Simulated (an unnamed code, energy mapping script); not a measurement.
# CrI2 in a distorted CdI2 structure: exchange couplings from total energies

Wanted: the magnetic order of CrI2 in a distorted CdI2 structure, its couplings and an estimate of its ordering temperature, by PBE+U (3.5 eV).

Program: the unnamed code. Level of theory: PBE with U = 3.5 eV on Cr d, ortho-atomic projectors; plane waves, U on orthogonalised atomic orbitals unless named otherwise, collinear spin, no spin–orbit coupling. Results are calculated unless marked as measured.

## Step 1: The starting structure

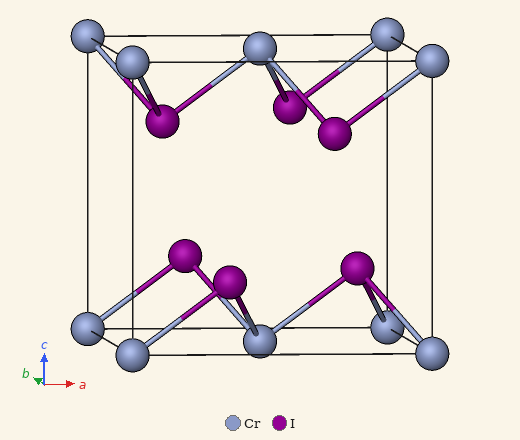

The cell as given, slightly off an axis (chromium light blue, iodine purple). This picture shows the conventional cell, with its axes. Some periodic images of atoms are drawn too.

Coordinates:

```cif
data_structure
_symmetry_space_group_name_H-M 'P 1'
_symmetry_Int_Tables_number 1
_cell_length_a 4.0524
_cell_length_b 4.2185
_cell_length_c 6.6330
_cell_angle_alpha 90.000
_cell_angle_beta 88.564
_cell_angle_gamma 121.365
_cell_volume 96.78
loop_
_atom_site_label
_atom_site_type_symbol
_atom_site_fract_x
_atom_site_fract_y
_atom_site_fract_z
_atom_site_occupancy
Cr1 Cr 0.00000 0.00000 0.00000 1
I2 I 0.34963 0.67481 0.24730 1
I3 I 0.65037 0.32519 0.75270 1
```

This cell was built for the study (CdI2 prototype, lattice guessed from radii), not taken from an experiment; the compound need not form in this structure.

The cell was relaxed beforehand in the unnamed code under PBE with U = 2.8 eV on Cr d, ortho-atomic projectors, D3(BJ) dispersion, from parallel moments.

The U corrects the self-interaction that lets semilocal functionals spread d and f electrons too far. Its value here is typed, not computed.

## Step 2: A first run with parallel moments

One run in the crystal's own cell, under PBE with U = 3.32 eV on Cr d, ortho-atomic projectors, shows which elements keep a moment. Transition or f elements with 0.3 μB or more enter the spin model; moments induced on other atoms do not.

input.yaml reads:

```yaml
crystal:
  lattice:
    - [4.050920958, -0.096700841, 0.050933383]
    - [-2.109255083, 3.653278591, 0.0]
    - [0.084040207, 0.048521412, 6.632278193]
  atoms:
    - { symbol: Cr, position: [0.0, 0.0, 0.0], spin: 3.0 }
    - { symbol: I, position: [0.349625218, 0.674812609, 0.247295435] }
    - { symbol: I, position: [0.650374782, 0.325187391, 0.752704565] }
magnetization:
  spin_polarized: true
kpoints:
  mp_grid: { grid: [7, 7, 4] }
hamiltonian:
  xc: pbe
  hubbard:
    sites: [{ species: Cr, l: d, u_eff: 3.32 }]
    projectors: ortho-atomic
scf:
  occupations: { method: fermi_dirac, width: 0.05 }
output:
  eigenvalues: true
```

Started as:

```sh
> dft run input.yaml --threads 4 --pin off --max-ram 8192MiB --backend cpu --events-out ev --progress --plain --runs-dir out
```

Numbers of over 12 decimals in the logs are rounded to 6 here.

The log of the run:

```text
Engine: dft, aarch64-unknown-linux-gnu
Pseudopotentials: kind: paw
Pseudopotential: Cr, paw, valence charge 14, recommended cutoff 420 eV (normal), Cr.paw
Pseudopotential: I, paw, valence charge 17, recommended cutoff 420 eV (normal), I.paw
Functional definition: PBE
  parameter kappa = 0.804
  parameter beta = 0.066725
  exchange = pbe_x(kappa = kappa, mu = beta*pi^2/3)
  correlation = pbe_c(beta = beta)
Crystal: 3 atoms, lattice volume = 96.778 Å³
Basis set: ecut = 420 eV, 1881 PW (Γ)
Bands: 31, of which v1, the nominal top of the filled ones, is band 24 counted from 1 (23 counted from 0)
Symmetry: 4 space group operations
Space group: C2/m (ITA 12), of the structure as read, at distance tolerance 4.6e-5 Å
Magnetic group: BNS 12.58 (UNI 65), of the structure as read, at distance tolerance 4.6e-5 Å
k-points: 60 of 196
Non-local potential: Cr, projectors of the file, l = 0: 3, l = 1: 2, l = 2: 3, l = 3: 1
Non-local potential: I, projectors of the file, l = 0: 2, l = 1: 2, l = 2: 2, l = 3: 2
PAW form: soft (Blöchl's): semilocal exchange-correlation on the pseudo side does not see the compensation charge
PAW one-centre angular grid: Cr, 590 points (default); XC on 64 Gauss nodes
PAW one-centre angular grid: I, 590 points (default); XC on 64 Gauss nodes
Initial density: superposition of atomic densities (chi_scale 0.1, normalization cell, long waves kept (reshape's long-wave potential 0.09 eV rms))
Starting moments: Σ|m| = 3 μB on 1 of 3 sites
Initial wavefunctions: pseudopotential atomic-orbital guess
Functional: x = pbe(κ = 0.804, μ = 0.219515), c = pbe(β = 0.066725)
SCF iter   1: F=—  HF=-18402.983363 eV  |F-HF|=—  |Δ(HF+E_count)|=         —  Δρ=5.01e-2 (↑5.01e-2 ↓2.22e-2)  dr2=4.85e0  dr2_m=8.94e-1  M=4.000 μB ∫|m|=4.495 μB  β_m=1.00  ethr=3.10e-3  ⟨swp⟩=7.2  Hψ=16602  notcnv=0
preconditioner: auto → Kerker (q_TF=auto, 2.427 Å⁻¹)  [metal: Δε(μ)=0.021 eV  Ē_g=8.613 eV  σ=0.050 eV  W_gap=0.10  n_scr=22 (ndim 8)  ℏωp=16.9 eV  f_vac=0.059  D(μ)=2.42/eV (n_scr^D=22)]
spin=Collinear: Kerker preconditioning applied to the charge; magnetization (m = ρ↑ − ρ↓) channel mixes plain (no charge-response kernel on spin).
SCF iter   2: F=—  HF=-18402.880982 eV  |F-HF|=—  |Δ(HF+E_count)|=   1.02e-1  Δρ=1.32e-2 (↑1.32e-2 ↓1.01e-2)  dr2=1.62e0  dr2_m=1.42e-2  M=4.000 μB ∫|m|=4.639 μB  β_m=1.00  ethr=3.10e-3  ⟨swp⟩=2.5  Hψ=6168  notcnv=0  defer=173
SCF iter   3: F=—  HF=-18402.985996 eV  |F-HF|=—  |Δ(HF+E_count)|=   1.05e-1  Δρ=9.26e-3 (↑9.26e-3 ↓5.33e-3)  dr2=5.38e-1  dr2_m=7.53e-3  M=4.000 μB ∫|m|=4.623 μB  β_m=1.00  ethr=3.10e-3  ⟨swp⟩=2.2  Hψ=4302  notcnv=0  defer=173
[...]
SCF iter  22: F=-18403.270448 eV  HF=-18403.270448 eV  |F-HF|=1.26e-9  |Δ(HF+E_count)|=   1.30e-8  Δρ=5.13e-6 (↑5.13e-6 ↓1.86e-6)  dr2=5.94e-8  dr2_m=5.38e-9  M=4.000 μB ∫|m|=4.417 μB  β_m=0.98  ethr=2.08e-10  ⟨swp⟩=6.1  Hψ=13484  notcnv=0
SCF iter  23: F=-18403.270448 eV  HF=-18403.270448 eV  |F-HF|=2.51e-9  |Δ(HF+E_count)|=   2.15e-8  Δρ=1.06e-6 (↑1.06e-6 ↓6.86e-7)  dr2=4.56e-9  dr2_m=1.30e-10  M=4.000 μB ∫|m|=4.417 μB  ethr=1.24e-10  ⟨swp⟩=1.1  Hψ=9138  notcnv=0
SCF 1 converged in 23 iterations: F = -18403.270448 eV  dr2 = 4.56e-9
[...]
Symmetry: 2 space group operations
k-points: 99 of 196
[...]
Starting moments: Σ|m| = 3 μB on 1 of 3 sites; this step starts from the density that it was given
[...]
spin=Collinear: Resta preconditioning applied to the charge; magnetization (m = ρ↑ − ρ↓) channel mixes plain (no charge-response kernel on spin).
[...]
an SCF along what the orbitals of the run's state read of its open shells (or to have them read: on a GPU, or by another smearing), with 2 of the crystal's symmetry operations given up (99 k-points in place of 60), reached no lower state that the run goes on to. This is no proof of a minimum
SCF converged after 23 iterations
an eigenvalue changed by more than its tolerance at an iteration that met the thresholds in force, so the SCF went on 1 time: the last check found none over its tolerance
Magnetization: 4.0000 μB (26.0000 up, 22.0000 down)
Absolute magnetization: 4.4197 μB (∫|ρ↑−ρ↓|, with the PAW one-centre terms)
Spin contamination: 0.1145 ħ² per cell (⟨S²⟩ above its minimum at these occupations)
Per-site moments (μB) at R_I (Å): [(3.766189, 1.132566), (-0.073641, 1.132566), (-0.073641, 1.132566)]
Free energy (F): -18403.270448 eV
Harris-Foulkes:  -18403.270448 eV  (|F-HF|=2.51e-9)
Internal energy: -18403.269516 eV  (E = F + TS)
E sigma→0 (E₀):  -18403.269982 eV
Entropy (-TS):   -0.000932 eV (-0.311 meV/atom)
Fermi energy:    7.659422 eV
--- Per-component energies (eV) ---
  E_band       = -1027.821439
  E_kinetic    = 718.782641
  E_local      = -6075.942083  (includes V_loc(G=0)·N_el)
  E_nonlocal   = -95.057992
  E_hartree    = 2971.319237
  E_xc         = -393.098308
  E_vxc        = -431.641609  (∫ρ·V_xc dr)
  E_hubbard    = 0.933020  (on-site DFT+U / exact-exchange correction)
  E_vhub       = -5.984415  (the Hubbard potential's part of the band-sum identity)
  E_paw        = -10833.362821  (= ΣΔE_a)
  E_vpaw       = -1080.614583  (= ΣTr[D̂ρ^β])
  E_aug_tail   = 0.000333  (compensation charges beyond the density's cutoff)
  E_ewald      = -4696.843542
  E_smearing   = -0.000932  (= −TS)
  E_closure    = -0.000000  (closes the sum)
  Σ components = -18403.270448   (vs F -18403.270448, Δ=0.00e0)
--- Band table (eV; the first three rows and the last of 120) ---
  k-point 0 ↑: bands = [... 20 lower, 4.7605, 5.2741, 6.3379, 6.4408, 6.5991, 7.4193, 8.3856, 10.6595, ... 3 higher]
  k-point 1 ↑: bands = [... 20 lower, 4.7674, 5.2382, 5.8841, 6.3239, 6.3530, 7.5188, 8.4758, 11.2890, ... 3 higher]
  k-point 2 ↑: bands = [... 20 lower, 4.7887, 4.9511, 5.4375, 6.2443, 6.2768, 7.6071, 8.5595, 11.4886, ... 3 higher]
  k-point 59 ↓: bands = [... 20 lower, 5.4483, 5.5656, 10.8773, 11.2556, 11.4056, 11.5518, 11.8297, 11.9952, ... 3 higher]
Occupation matrices written to <dir>
```

Elapsed: 49 s, on 4 threads of Arm Neoverse V1, shared host; peak memory 1.6 GiB.

Reading the cycles: dr2 is the Hartree energy of the density residual (eV), the measure of convergence; HF is the Harris–Foulkes estimate of the energy, which meets the free energy F at convergence.

Spin moment in the sphere by atom:

```tsv
atom	spin moment in the sphere (μB)
Cr1	3.77
I2	-0.07
I3	-0.07
```

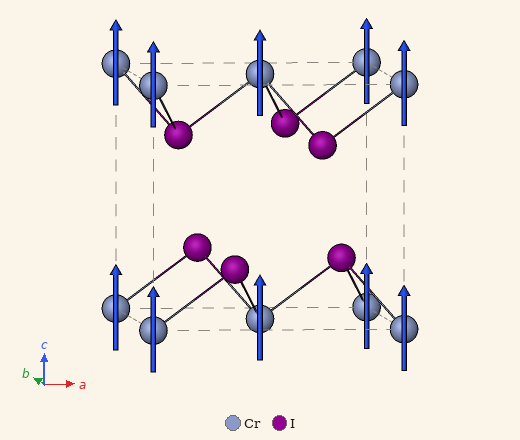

Spin moment in the sphere as arrows, the longest 3.77 μB. Up and down stand for the sign. Arrows give size and sign along the axis of quantisation, drawn up and down the page. Some periodic images of atoms are drawn too.

The run ends ferromagnetic; Cr carries the moments.

## Step 3: A run to fix the orbital filling

A corrected shell can settle in several orbital fillings. One parallel run, with an occupation width a fifth wider than the orders use, therefore is to supply the occupation matrices. All orders start from them.

input.yaml, the sections that differ from step 2:

```yaml
kpoints:
  mp_grid: { grid: [5, 5, 3] }
hamiltonian:
  xc: pbe
  hubbard:
    sites: [{ species: Cr, l: d, u_eff: 3.5 }]
    projectors: ortho-atomic
scf:
  occupations: { method: fermi_dirac, width: 0.06 }
# crystal, magnetization, output: as in step 2
```

The log of the run:

```text
[...]
Crystal: 3 atoms, lattice volume = 96.778 Å³
Basis set: ecut = 420 eV, 1881 PW (Γ)
Bands: 31, of which v1, the nominal top of the filled ones, is band 24 counted from 1 (23 counted from 0)
Symmetry: 4 space group operations
[...]
k-points: 24 of 75
[...]
Starting moments: Σ|m| = 3 μB on 1 of 3 sites
[...]
SCF iter   1: F=—  HF=-18402.928301 eV  |F-HF|=—  |Δ(HF+E_count)|=         —  Δρ=5.07e-2 (↑5.07e-2 ↓2.24e-2)  dr2=4.87e0  dr2_m=9.22e-1  M=4.000 μB ∫|m|=4.534 μB  β_m=1.00  ethr=3.10e-3  ⟨swp⟩=7.3  Hψ=6671  notcnv=0
[...]
SCF iter  23: F=-18403.218380 eV  HF=-18403.218380 eV  |F-HF|=3.49e-9  |Δ(HF+E_count)|=   4.27e-8  Δρ=2.21e-6 (↑2.21e-6 ↓1.11e-6)  dr2=2.00e-8  dr2_m=5.71e-10  M=4.000 μB ∫|m|=4.433 μB  ethr=2.08e-10  ⟨swp⟩=5.8  Hψ=5326  notcnv=0
SCF 1 converged in 23 iterations: F = -18403.218380 eV  dr2 = 2.00e-8
[...]
Symmetry: 2 space group operations
k-points: 38 of 75
[...]
SCF converged after 23 iterations
Magnetization: 4.0000 μB (26.0000 up, 22.0000 down)
Absolute magnetization: 4.4355 μB (∫|ρ↑−ρ↓|, with the PAW one-centre terms)
[...]
Per-site moments (μB) at R_I (Å): [(3.773443, 1.132566), (-0.076615, 1.132566), (-0.076615, 1.132566)]
Free energy (F): -18403.218380 eV
[...]
Internal energy: -18403.216093 eV  (E = F + TS)
E sigma→0 (E₀):  -18403.217236 eV
Entropy (-TS):   -0.002287 eV (-0.762 meV/atom)
Fermi energy:    7.650984 eV
[...]
--- Band table (eV; the first three rows and the last of 48) ---
  k-point 0 ↑: bands = [... 20 lower, 4.7044, 5.2172, 6.3411, 6.4442, 6.6028, 7.3950, 8.3808, 10.6594, ... 3 higher]
  k-point 1 ↑: bands = [... 20 lower, 4.7316, 5.1354, 5.5873, 6.2852, 6.3171, 7.5405, 8.5133, 11.4136, ... 3 higher]
  k-point 2 ↑: bands = [... 20 lower, 4.5633, 4.8195, 5.6405, 5.9697, 6.1350, 7.2063, 8.3506, 11.7994, ... 3 higher]
  k-point 23 ↓: bands = [... 20 lower, 5.2802, 5.6086, 11.0507, 11.2109, 11.4473, 11.5973, 11.9017, 12.1871, ... 3 higher]
Occupation matrices written to <dir>
```

It took 19 s on 4 threads; peak memory 0.82 GiB; 70 s of CPU time.

Numbers from this step:

| Item | Value |
| --- | --- |
| final state | ferromagnetic |
| electrons in the corrected shells | 4.726 e |
| largest moment | 3.773 μB |

## Step 4: Run 1 (parallel; cell A, 6 atoms)

Each cell gets its own parallel run on the same mesh, so that most of the mesh error cancels in the differences.

input.yaml reads:

```yaml
crystal:
  lattice:
    - [4.050920958, -0.096700841, 0.050933383]
    - [-0.167589208, 7.209856341, 0.050933383]
    - [-1.857625668, -3.508056338, 6.58134481]
  atoms:
    - { symbol: Cr, position: [0.0, 0.0, 0.0], spin: 3.0 }
    - { symbol: Cr, position: [0.5, 0.5, 0.0], spin: 3.0 }
    - { symbol: I, position: [0.135866631, 0.461054022, 0.247295435] }
    - { symbol: I, position: [0.635866631, 0.961054022, 0.247295435] }
    - { symbol: I, position: [0.864133369, 0.538945978, 0.752704565] }
    - { symbol: I, position: [0.364133369, 0.038945978, 0.752704565] }
magnetization:
  spin_polarized: true
kpoints:
  mp_grid: { grid: [5, 3, 3] }
hamiltonian:
  xc: pbe
  hubbard:
    sites:
      - { species: Cr, l: d, u_eff: 3.5 }
      - { site: 0, l: d, u_eff: 3.5, starting_ns: [{ spin: up, occupation_matrix: cr1_major }, { spin: down, occupation_matrix: cr1_minor }] }
      - { site: 1, l: d, u_eff: 3.5, starting_ns: [{ spin: up, occupation_matrix: cr1_major }, { spin: down, occupation_matrix: cr1_minor }] }
    projectors: ortho-atomic
    occupation_matrices:
      cr1_major:
        matrix:
          - [0.994, -0.008, -0.005, -0.004, -0.006]
          - [-0.008, 0.706, -0.165, -0.11, -0.194]
          - [-0.005, -0.165, 0.896, -0.067, -0.11]
          - [-0.004, -0.11, -0.067, 0.95, -0.074]
          - [-0.006, -0.194, -0.11, -0.074, 0.864]
      cr1_minor:
        matrix:
          - [0.027, 0.005, 0.003, -0.001, -0.002]
          - [0.005, 0.096, 0.018, 0.013, 0.05]
          - [0.003, 0.018, 0.076, 0.034, 0.013]
          - [-0.001, 0.013, 0.034, 0.054, 0.006]
          - [-0.002, 0.05, 0.013, 0.006, 0.061]
scf:
  occupations: { method: fermi_dirac, width: 0.05 }
output:
  eigenvalues: true
  write_density: true
  write_potential: true
  elf: true
  volumetric_format: npy
```

The log of the run:

```text
[...]
Crystal: 6 atoms, lattice volume = 193.557 Å³
Basis set: ecut = 420 eV, 3779 PW (Γ)
Bands: 62, of which v1, the nominal top of the filled ones, is band 48 counted from 1 (47 counted from 0)
Symmetry: 4 space group operations
[...]
k-points: 23 of 45
[...]
Starting moments: Σ|m| = 6 μB on 2 of 6 sites
[...]
SCF iter   1: F=—  HF=-36806.305968 eV  |F-HF|=—  |Δ(HF+E_count)|=         —  Δρ=4.28e-2 (↑4.28e-2 ↓2.38e-2)  dr2=6.08e0  dr2_m=1.53e0  M=8.000 μB ∫|m|=8.684 μB  β_m=1.00  ethr=3.10e-3  ⟨swp⟩=7.5  Hψ=11563  notcnv=0  defer=28
[...]
SCF iter   7: F=—  HF=-36806.415276 eV  |F-HF|=—  |Δ(HF+E_count)|=   2.47e-2  Δρ=1.03e-3 (↑1.03e-3 ↓4.85e-4)  dr2=2.79e-3  dr2_m=2.98e-4  M=8.000 μB ∫|m|=8.902 μB  β_m=0.30  ethr=9.99e-6  ⟨swp⟩=2.0  Hψ=5099  notcnv=0  defer=251
[...]
spin-set hold released at iteration 7 (site moments contracting): the magnetisation degrees of freedom join the quasi-Newton model from the next iteration; the mixer history was flushed
SCF iter   8: F=—  HF=-36806.426833 eV  |F-HF|=—  |Δ(HF+E_count)|=   1.16e-2  Δρ=5.21e-4 (↑5.21e-4 ↓3.62e-4)  dr2=1.16e-3  dr2_m=5.58e-5  M=8.000 μB ∫|m|=8.902 μB  β_m=0.64  ethr=2.90e-6  ⟨swp⟩=2.1  Hψ=4133  notcnv=0  defer=249
[...]
SCF iter  15: F=-36806.440673 eV  HF=-36806.440673 eV  |F-HF|=5.25e-8  |Δ(HF+E_count)|=   2.75e-8  Δρ=4.85e-6 (↑4.85e-6 ↓1.24e-6)  dr2=8.24e-8  dr2_m=9.50e-9  M=8.000 μB ∫|m|=8.865 μB  ethr=1.04e-10  ⟨swp⟩=10.7  Hψ=13473  notcnv=0
SCF 1 converged in 15 iterations: F = -36806.440673 eV  dr2 = 8.24e-8
[...]
SCF converged after 15 iterations
Magnetization: 8.0000 μB (52.0000 up, 44.0000 down)
Absolute magnetization: 8.8703 μB (∫|ρ↑−ρ↓|, with the PAW one-centre terms)
[...]
Per-site moments (μB) at R_I (Å): [(3.773211, 1.132566), (3.773211, 1.132566), (-0.076506, 1.132566), (-0.076506, 1.132566), (-0.076506, 1.132566), (-0.076506, 1.132566)]
Free energy (F): -36806.440673 eV
[...]
Internal energy: -36806.438777 eV  (E = F + TS)
E sigma→0 (E₀):  -36806.439725 eV
Entropy (-TS):   -0.001895 eV (-0.316 meV/atom)
Fermi energy:    7.654431 eV
[...]
--- Specified on-site occupations, and those of the state reported ---
  electrons in the specified blocks: 9.4480 specified, 9.4508 found
  site 0 (l=d) ↑: largest change of an orbital's occupation 0.0033; electrons 4.4100 specified, 4.4099 found; spectral distance 0.0010
[...]
site 0 (l=d) ↓: largest change of an orbital's occupation 0.0012; electrons 0.3140 specified, 0.3155 found; spectral distance 0.0011
[...]
--- Band table (eV; the first three rows and the last of 46) ---
  k-point 0 ↑: bands = [... 44 lower, 5.2175, 5.2772, 5.6070, 6.3402, 6.4437, 6.6022, 7.1916, 7.3940, ... 10 higher]
  k-point 1 ↑: bands = [... 44 lower, 5.1360, 5.2326, 5.2781, 5.5866, 6.2844, 6.3166, 7.1549, 7.5396, ... 10 higher]
  k-point 2 ↑: bands = [... 44 lower, 5.3899, 5.6878, 5.7347, 6.0349, 6.1789, 6.4348, 6.7170, 6.9658, ... 10 higher]
  k-point 22 ↓: bands = [... 44 lower, 10.4549, 10.8289, 11.0023, 11.0566, 11.4236, 11.5752, 11.5871, 11.6342, ... 10 higher]
Occupation matrices written to <dir>
```

It took 17 s on 4 threads; peak memory 0.89 GiB; 63 s of CPU time.

Spin moment in the sphere by atom:

```tsv
atom	spin moment in the sphere (μB)
Cr1	3.77
Cr2	3.77
I3	-0.08
I4	-0.08
I5	-0.08
I6	-0.08
```

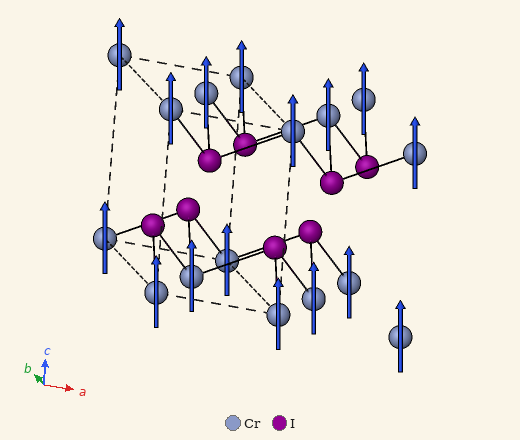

Spin moment in the sphere as arrows, the longest 3.77 μB. Up and down stand for the sign. Arrows give size and sign along the axis of quantisation, drawn up and down the page. Bonds to atoms that aren't drawn are left out. 2×1×1 cells are drawn. Some periodic images of atoms are drawn too.

The run ends ferromagnetic.

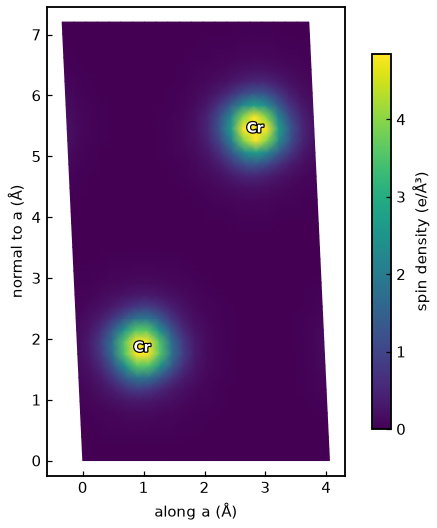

Spin density in the ab plane at fractional z = 0.000, with atoms of Cr within 0.2 Å of it. The map starts off the cell's origin, so that atoms lie inside it.

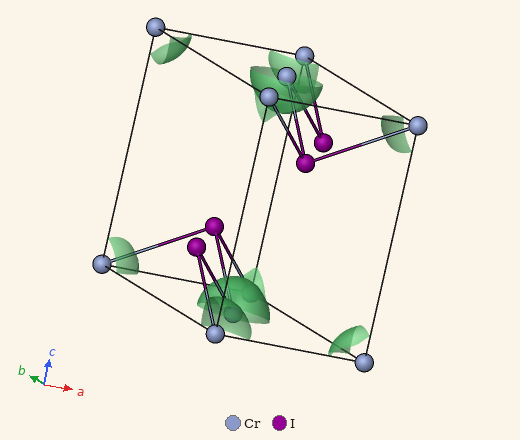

Surface of spin density = 0.27 e/Å³, which holds about 70 % of the integral of its size. Bonds to atoms that aren't drawn are left out.

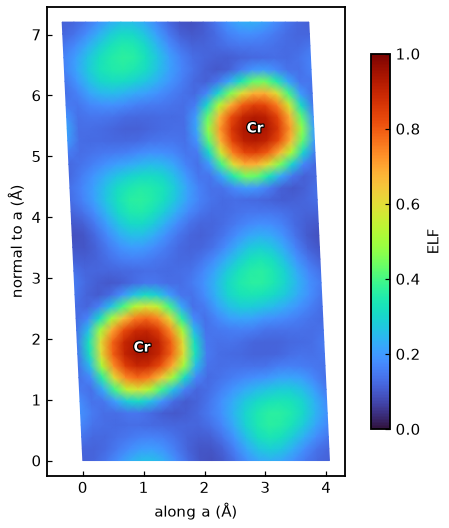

ELF in the ab plane at fractional z = 0.000, with atoms of Cr within 0.2 Å of it. It is the smooth field of the valence electrons, not physical close to the nuclei. The map starts off the cell's origin, so that atoms lie inside it.

(Continued in part 2 of 2.)

[Logs and program files are shortened in this print: banners, set-up blocks, solver, clock and traceback lines can be left out without a mark of their own.]

[Logs are printed without paths, hosts, clocks, repeated set-up lines and the standing remarks that a program may print on its own settings, such as how far it seeks lower states.]

[Hosts, paths, dates, database ids (printed as entryN), source tags and the programs' standing remarks are cut or masked in the printed files.]

[Where a cell is said to come from a database of computed structures, the database is the Materials Project.]
